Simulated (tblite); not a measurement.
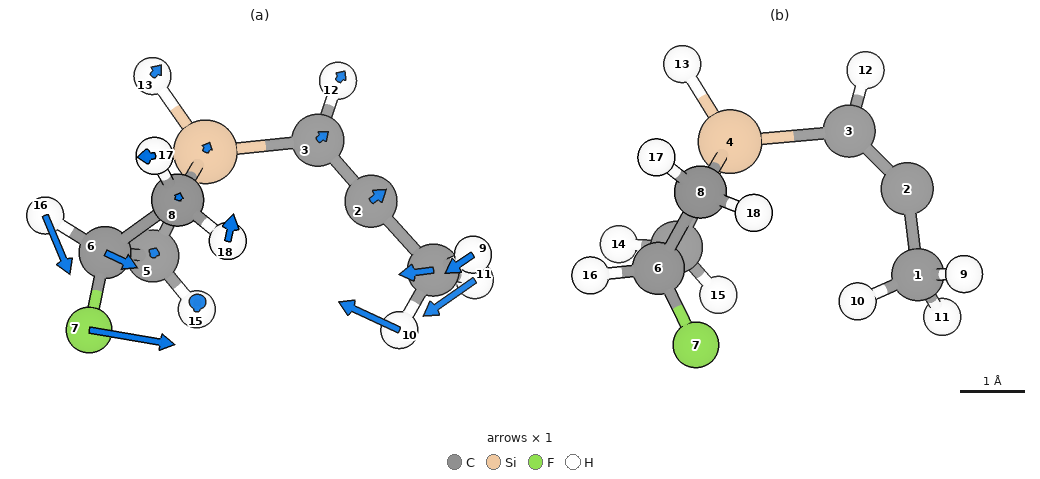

The structure of C$_{6}$H$_{10}$FSi (multiplicity 2) before (left) and after (right) a relaxation, at one scale. The blue arrows give the displacements, at their true length.

A ball-and-stick model, seen at a tilt.

The calculation used GFN2-xTB geometry optimisation, gas phase in tblite. 

**What changed between the two?**

The energy falls by 0.588 eV in 106 geometry steps. The largest move after the best rigid fit is that of F7, 1.39 Å. By element the largest moves are F 1.39 Å, H 1.11 Å, C 0.58 Å, Si 0.18 Å. Among the contacts that change: C3–Si4 1.809 → 1.914 Å, C6–C8 1.580 → 1.535 Å, Si4–C5 1.874 → 1.917 Å, Si4–C8 1.884 → 1.918 Å. Among the angles between lasting bonds that change: C1–C2–C3 178.9° → 141.3°, C5–C6–C8 94.6° → 101.3°, C2–C3–Si4 121.1° → 126.0°.

Time and hardware: the GFN2-xTB geometry optimisation behind this (18 atoms in its input) took 0.7 s on one thread of Arm Neoverse V2, with a peak memory of 0.18 GiB. The host was shared with other jobs.
